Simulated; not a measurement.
**Single-point calculation of LiI**

System: LiI.
Method: LC-wPBE/def2-TZVPD, RKS, core potentials def2-TZVPD.

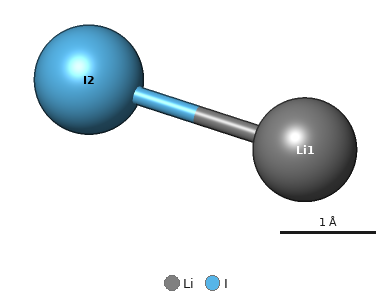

Figure 1. The structure (ball-and-stick view, seen at an oblique angle; atoms are numbered from 1 in the order of the input). Sticks mark near contacts. Bond lengths as drawn: I–Li 2.57 Å.

Input:
```yaml
crystal:
  periodic: [false, false, false]
  atoms:
    - {symbol: Li, position_ang: [1.451250, 0.512630, -0.171780]}
    - {symbol: I, position_ang: [0.330790, 1.052740, 2.072370]}
basis:
  gaussian: {orbitals: def2-TZVPD}
hamiltonian: {xc: {name: LC-wPBE}}
```

Run as:
```bash
dft run in.yaml --threads 1 --pin off --max-ram 2610MiB --events-out events.jsonl --progress --plain --runs-dir runs
```

What the program printed:
```
Functional definition: LC-wPBE
  name "LC-wPBE"
  parameter omega = 0.4/bohr
  exchange = pbe_x_sr(omega) + exact_x_lr(omega)
  correlation = pbe_c
579 factors; their error is unknown
258 factors; integrals over basis functions are off by at most 3.6e-5 eV
mean field evaluation 1: about -8307.6333 eV, gradient 1.1e1 eV
mean field evaluation 2: about -8308.1043 eV, gradient 8.3e0 eV
mean field evaluation 4: about -8308.2034 eV, gradient 3.1e-1 eV
mean field evaluation 8: about -8308.1971 eV, gradient 7.1e-2 eV
mean field evaluation 16: about -8308.1971 eV, gradient 1.6e-5 eV
mean field -8308.19710032 eV, -305.3206119384 hartree, gradient 1.6e-5 eV, S^2 0.000000; 0 other end points of the search recorded, 0 dependent functions left out
reference -8308.19710036 eV, -305.3206119398 hartree; 14, 14 occupied and 62, 62 virtual orbitals, 579 factors
Total energy: -8308.19710036 eV, -305.3206119398 hartree
```

Summary:

```tsv
quantity	value
outcome	converged
total energy	−305.320612 hartree
basis functions	76
SCF solution under orbital rotations	stable
hardware	1 thread of Intel Xeon @ 2.50GHz (Skylake/Cascade Lake), 189 GiB of memory available, shared host
wall time	3 s
peak memory	0.12 GiB
```
